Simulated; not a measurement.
## Run report: KClO$_{2}$, geometry relaxation (part 1 of 2)

System: KClO$_{2}$ (Cmcm, 8 atoms in the cell).
Method: DFT, PBE, plane-wave PAW, default files, scalar-relativistic, no spin polarisation.

The structure derives from an entry of the Crystallography Open Database. It belongs to a series of runs on one base structure; here: ions relaxed at fixed cell.

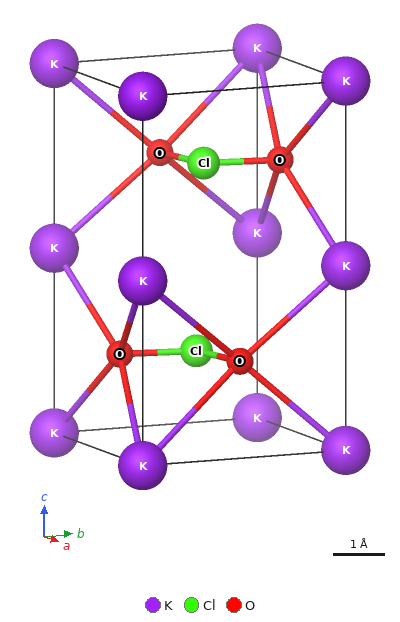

**Figure 1.** The input geometry (ball-and-stick view of the cell of the calculation, seen slightly off an axis).

Results in brief:

| quantity | value |
| --- | --- |
| outcome | converged |
| space group (tolerance 0.01 Å) | Cmcm (63) |
| electrons treated | 56 |
| free energy | −7499.7943 eV |
| Fermi energy | 5.702 eV |
| gap on the k-point mesh | 2.20 eV |
| pressure | 1.57 GPa |
| final volume | 144.56 Å³ |
| field gradient V_zz (10²¹ V/m²) | K 1.01, K 1.01, Cl −50.59, Cl −50.59, O 23.69, O 23.69, O 23.69, O 23.69 |
| largest force (length of the vector) at the end | 0.010 eV/Å |
| final cell | a = 4.429 Å, b = 4.429 Å, c = 7.375 Å, α = 90.00°, β = 90.00°, γ = 92.15° |
| hardware | 1 thread of Arm Neoverse N1, 54 GiB of memory available, shared host |
| wall time | 1.9 min |
| peak memory | 0.55 GiB |

Notes:

The program warns: the SCF threshold is looser than advised for the printed stress.

Input:
```yaml
crystal:
  lattice:
    - [3.0723, -3.1899, 0.0]
    - [3.0723, 3.1899, 0.0]
    - [0.0, 0.0, 7.3755]
  atoms:
    - { symbol: K, position: [0.0, 0.0, 0.0] }
    - { symbol: K, position: [0.0, 0.0, 0.5] }
    - { symbol: Cl, position: [0.53139, 0.46861, 0.25] }
    - { symbol: Cl, position: [0.46861, 0.53139, 0.75] }
    - { symbol: O, position: [0.469, 0.1184, 0.25] }
    - { symbol: O, position: [0.531, 0.8816, 0.75] }
    - { symbol: O, position: [0.1184, 0.469, 0.75] }
    - { symbol: O, position: [0.8816, 0.531, 0.25] }
kpoints:
  mp_grid: { grid: [8, 8, 5] }
scf:
  occupations: { method: fermi_dirac, width: 0.05 }
hamiltonian:
  xc: pbe
  pseudopotentials: { kind: paw }
output:
  forces: true
  stress: true
  populations: true
  efg:
    quadrupole_moments_barn: { K: 0.0603, Cl: -0.08112, O: -0.02558 }
    contact_densities: true
relax:
  f_tol: 0.02
  max_steps: 60
```

Launch command:
```bash
dft run input.yaml --threads 1 --pin off --max-ram 3072MiB --backend cpu --events-out ev --progress --plain --runs-dir out
```

What the program printed:
```
Warning: output.stress: scf.convergence.dr2_threshold = 1e-7 eV (the SCF's general default) is looser than the 8e-10 eV advised for a printed stress (1e-10 eV for each atom of the cell: 8). What an SCF threshold leaves in a stress goes as its square root, and in the free energy as the threshold itself, and one threshold admits the most on a small cell: of the crystals measured, under no hybrid functional and no lock of the moments, on runs that ended without the residual-converged pass, on stresses that held no estimate of that error, the worst erred by over 100 MPa in a component at 1e-7 eV an atom and by under 5 at 1e-10. Every solve of this run answers to scf.convergence.dr2_threshold, and the tensor of one is reported: a single SCF on the reported geometry and on this run's grids (its basis.xc_grid and basis.ecutrho_ratio typed), with scf.convergence.dr2_threshold at 8e-10 eV or tighter, prints it and tightens no other solve. Else set scf.convergence.dr2_threshold to 8e-10 eV or tighter. The threshold is an SCF's pass mark: one that does not reach it within its budget of iterations ends unconverged, or closes short of it on a stop that the run arms, and scf.convergence.dr2_threshold's page says what that costs each kind of run
Engine: dft, aarch64-unknown-linux-gnu
Pseudopotentials: kind: paw
Pseudopotential: K, paw, valence charge 9, recommended cutoff 420 eV (normal), K.paw
Pseudopotential: Cl, paw, valence charge 7, recommended cutoff 420 eV (normal), Cl.paw
Pseudopotential: O, paw, valence charge 6, recommended cutoff 420 eV (normal), O.paw
Functional definition: PBE
  parameter kappa = 0.804
  parameter beta = 0.06672455060314922
  exchange = pbe_x(kappa = kappa, mu = beta*pi^2/3)
  correlation = pbe_c(beta = beta)
Crystal: 8 atoms, lattice volume = 144.565 Å³
Basis set: ecut = 420 eV, 2837 PW (Γ), exchange–correlation on 60×60×100 points (8 copies of the dense FFT grid, shifted against one another)
Bands: 36, of which v1, the nominal top of the filled ones, is band 28 counted from 1 (27 counted from 0)
Symmetry: 8 space group operations
Space group: Cmcm (ITA 63), of the structure as read, at distance tolerance 5.2e-5 Å
k-points: 63 of 320
Non-local potential: K, projectors of the file, l = 0: 3, l = 1: 2, l = 2: 2
Non-local potential: Cl, projectors of the file, l = 0: 2, l = 1: 2, l = 2: 2
Non-local potential: O, projectors of the file, l = 0: 2, l = 1: 2, l = 2: 1
PAW form: soft (Blöchl's): semilocal exchange-correlation on the pseudo side does not see the compensation charge
PAW one-centre angular grid: K, 110 points (default); XC on 64 Gauss nodes
PAW one-centre angular grid: Cl, 110 points (default); XC on 64 Gauss nodes
PAW one-centre angular grid: O, 110 points (default); XC on 64 Gauss nodes
Initial density: superposition of atomic densities (neutral atoms: chi_scale 0, normalization atom), corrected by the library's trained network
Initial wavefunctions: pseudopotential atomic-orbital guess
Functional: x = pbe(κ = 0.804, μ = 0.2195149727645171), c = pbe(β = 0.06672455060314922)
SCF iter   1: F=—  HF=-7499.758733 eV  |F-HF|=—  |Δ(HF+E_count)|=         —  Δρ=1.83e-3  dr2=1.48e-3  ethr=1.77e-3  ⟨swp⟩=7.4  Hψ=11175  notcnv=0
preconditioner: auto → Resta (q_TF=auto, 2.329 Å⁻¹)  ε∞=3.5  [insulator: Δε(μ)=2.285 eV  Ē_g=13.631 eV  σ=0.050 eV  W_gap=1.00  n_scr=36 (ndim 8)  ℏωp=21.4 eV  f_vac=0.079  D(μ)=0.00/eV (n_scr^D=0)  ε∞_Penn≈3.5]
SCF iter   2: F=—  HF=-7499.761084 eV  |F-HF|=—  |Δ(HF+E_count)|=   2.35e-3  Δρ=1.03e-3  dr2=5.14e-4  ethr=2.64e-6  ⟨swp⟩=2.0  Hψ=4545  notcnv=0  defer=13
SCF iter   3: F=—  HF=-7499.762354 eV  |F-HF|=—  |Δ(HF+E_count)|=   1.27e-3  Δρ=2.92e-4  dr2=6.50e-5  ethr=9.18e-7  ⟨swp⟩=2.3  Hψ=3334  notcnv=0  defer=13
SCF iter   4: F=—  HF=-7499.762413 eV  |F-HF|=—  |Δ(HF+E_count)|=   5.92e-5  Δρ=1.20e-4  dr2=1.10e-5  ethr=1.16e-7  ⟨swp⟩=2.0  Hψ=3041  notcnv=0  defer=13
iter 5 did not close the SCF: its close was put off for the readings that it lacked (scf_convergence_deferred on its scf_iter line)
SCF iter   5: F=-7499.762415 eV  HF=-7499.762415 eV  |F-HF|=7.31e-7  |Δ(HF+E_count)|=   1.63e-6  Δρ=4.40e-5  dr2=2.35e-6  ethr=1.96e-8  ⟨swp⟩=2.0  Hψ=3556  notcnv=0  defer=13
SCF iter   6: F=-7499.762416 eV  HF=-7499.762416 eV  |F-HF|=3.55e-7  |Δ(HF+E_count)|=   1.27e-6  Δρ=1.98e-5  dr2=4.20e-7  ethr=4.19e-9  ⟨swp⟩=2.0  Hψ=6502  notcnv=0
SCF 1 converged in 6 iterations: F = -7499.762416 eV  dr2 = 4.20e-7
  greatest PAW one-centre occupation: 0.987 electrons in one spin orbital (limit 2), on the K atom at site 1 (counted from 0), in its partial waves of l = 0
relax step   1: F+E_penalty+E_count = -7499.76241613 eV  Δ(F+E_penalty+E_count) = +0.000e0 eV  max|allowed force component| = 7.292e-1 eV/Å  Δτ_max = 0.0000 Å  (6 SCF iters, dr2 threshold 1.00e-5 eV, accepted)
Initial density: handed on by an earlier stage of this run
Initial wavefunctions: those handed on with the density
iter 1 solved again at ethr=6.61e-6 eV; its pass at ethr=3.10e-3 eV (dr2=3.70e-3 eV) is discarded
SCF iter   1: F=—  HF=-7499.779454 eV  |F-HF|=—  |Δ(HF+E_count)|=         —  Δρ=3.03e-3  dr2=3.40e-3  ethr=6.61e-6  ⟨swp⟩=2.0  Hψ=7902  notcnv=0  defer=190
preconditioner: auto → Resta (q_TF=auto, 2.329 Å⁻¹)  ε∞=3.5  [insulator: Δε(μ)=2.269 eV  Ē_g=13.588 eV  σ=0.050 eV  W_gap=1.00  n_scr=36 (ndim 8)  ℏωp=21.4 eV  f_vac=0.081  D(μ)=0.00/eV (n_scr^D=0)  ε∞_Penn≈3.5]
SCF iter   2: F=—  HF=-7499.779289 eV  |F-HF|=—  |Δ(HF+E_count)|=   1.65e-4  Δρ=1.56e-3  dr2=9.18e-4  ethr=6.07e-6  ⟨swp⟩=1.0  Hψ=2078  notcnv=0  defer=190
SCF iter   3: F=—  HF=-7499.779284 eV  |F-HF|=—  |Δ(HF+E_count)|=   5.41e-6  Δρ=3.29e-4  dr2=1.15e-4  ethr=1.64e-6  ⟨swp⟩=2.4  Hψ=3137  notcnv=0  defer=190
SCF iter   4: F=-7499.779256 eV  HF=-7499.779259 eV  |F-HF|=3.19e-6  |Δ(HF+E_count)|=   2.43e-5  Δρ=7.92e-5  dr2=1.08e-5  ethr=5.93e-8  ⟨swp⟩=2.9  Hψ=8045  notcnv=0
SCF 2 converged in 4 iterations: F = -7499.779256 eV  dr2 = 1.08e-5
relax step   2: F+E_penalty+E_count = -7499.77925601 eV  Δ(F+E_penalty+E_count) = -1.684e-2 eV  max|allowed force component| = 4.883e-1 eV/Å  Δτ_max = 0.0152 Å  (4 SCF iters, dr2 threshold 3.32e-5 eV, accepted)
SCF iter   1: F=—  HF=-7499.798323 eV  |F-HF|=—  |Δ(HF+E_count)|=         —  Δρ=8.40e-3  dr2=2.74e-2  ethr=1.31e-4  ⟨swp⟩=3.0  Hψ=5533  notcnv=0  defer=194
preconditioner: auto → Resta (q_TF=auto, 2.329 Å⁻¹)  ε∞=3.3  [insulator: Δε(μ)=2.206 eV  Ē_g=14.586 eV  σ=0.050 eV  W_gap=1.00  n_scr=36 (ndim 8)  ℏωp=22.3 eV  f_vac=0.081  D(μ)=0.00/eV (n_scr^D=0)  ε∞_Penn≈3.3]
SCF iter   2: F=—  HF=-7499.793876 eV  |F-HF|=—  |Δ(HF+E_count)|=   4.45e-3  Δρ=3.78e-3  dr2=4.24e-3  ethr=4.89e-5  ⟨swp⟩=2.1  Hψ=3678  notcnv=0  defer=192
SCF iter   3: F=—  HF=-7499.793946 eV  |F-HF|=—  |Δ(HF+E_count)|=   7.06e-5  Δρ=1.68e-3  dr2=7.21e-4  ethr=7.57e-6  ⟨swp⟩=2.0  Hψ=2948  notcnv=0  defer=192
SCF iter   4: F=—  HF=-7499.794100 eV  |F-HF|=—  |Δ(HF+E_count)|=   1.54e-4  Δρ=2.27e-4  dr2=2.42e-5  ethr=1.29e-6  ⟨swp⟩=2.1  Hψ=2965  notcnv=0  defer=192
SCF iter   5: F=-7499.794110 eV  HF=-7499.794109 eV  |F-HF|=7.40e-7  |Δ(HF+E_count)|=   8.93e-6  Δρ=3.01e-5  dr2=1.12e-6  ethr=2.66e-8  ⟨swp⟩=4.0  Hψ=7193  notcnv=0
SCF 3 converged in 5 iterations: F = -7499.794110 eV  dr2 = 1.12e-6
relax step   3: F+E_penalty+E_count = -7499.79410982 eV  Δ(F+E_penalty+E_count) = -1.485e-2 eV  max|allowed force component| = 5.016e-2 eV/Å  Δτ_max = 0.0249 Å  (5 SCF iters, dr2 threshold 1.49e-5 eV, accepted)
SCF iter   1: F=—  HF=-7499.794350 eV  |F-HF|=—  |Δ(HF+E_count)|=         —  Δρ=2.01e-3  dr2=1.43e-3  ethr=4.78e-5  ⟨swp⟩=2.6  Hψ=5189  notcnv=0  defer=194
preconditioner: auto → Resta (q_TF=auto, 2.329 Å⁻¹)  ε∞=3.3  [insulator: Δε(μ)=2.198 eV  Ē_g=14.586 eV  σ=0.050 eV  W_gap=1.00  n_scr=36 (ndim 8)  ℏωp=22.3 eV  f_vac=0.080  D(μ)=0.00/eV (n_scr^D=0)  ε∞_Penn≈3.3]
SCF iter   2: F=—  HF=-7499.794203 eV  |F-HF|=—  |Δ(HF+E_count)|=   1.47e-4  Δρ=9.68e-4  dr2=2.77e-4  ethr=2.56e-6  ⟨swp⟩=2.0  Hψ=3273  notcnv=0  defer=194
SCF iter   3: F=—  HF=-7499.794219 eV  |F-HF|=—  |Δ(HF+E_count)|=   1.55e-5  Δρ=3.82e-4  dr2=5.47e-5  ethr=4.95e-7  ⟨swp⟩=2.0  Hψ=2767  notcnv=0  defer=194
SCF iter   4: F=—  HF=-7499.794261 eV  |F-HF|=—  |Δ(HF+E_count)|=   4.27e-5  Δρ=5.00e-5  dr2=1.75e-6  ethr=9.77e-8  ⟨swp⟩=2.0  Hψ=3449  notcnv=0  defer=194
SCF iter   5: F=-7499.794262 eV  HF=-7499.794262 eV  |F-HF|=9.01e-8  |Δ(HF+E_count)|=   1.06e-6  Δρ=8.89e-6  dr2=7.01e-8  ethr=1.79e-10  ⟨swp⟩=3.0  Hψ=9203  notcnv=0
SCF 4 converged in 5 iterations: F = -7499.794262 eV  dr2 = 7.01e-8
relax step   4: F+E_penalty+E_count = -7499.79426244 eV  Δ(F+E_penalty+E_count) = -1.526e-4 eV  max|allowed force component| = 9.900e-3 eV/Å  Δτ_max = 0.0073 Å  (5 SCF iters, accepted)
```

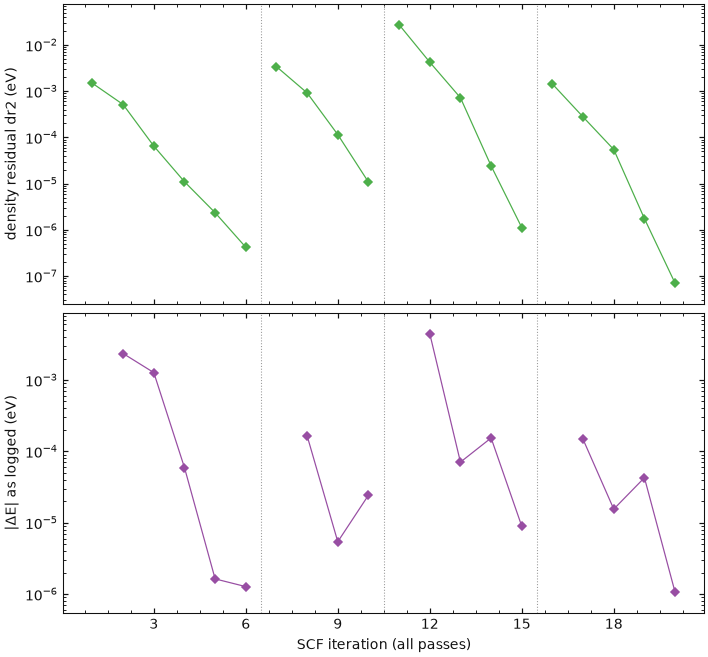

**Figure 2.** Convergence of the self-consistent field: density residual dr2 and size of the energy change against the SCF iteration. The dotted lines part the SCF passes of the relaxation: geometry steps, rejected trials and re-solves on a re-selected basis. The passes take 6, 4, 5 and 5 iterations.

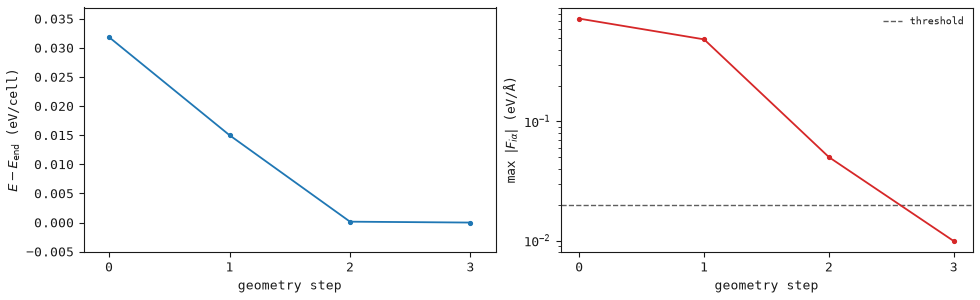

**Figure 3.** Progress of the relaxation, step by step (the first geometry is step 0 here and step 1 in the log).
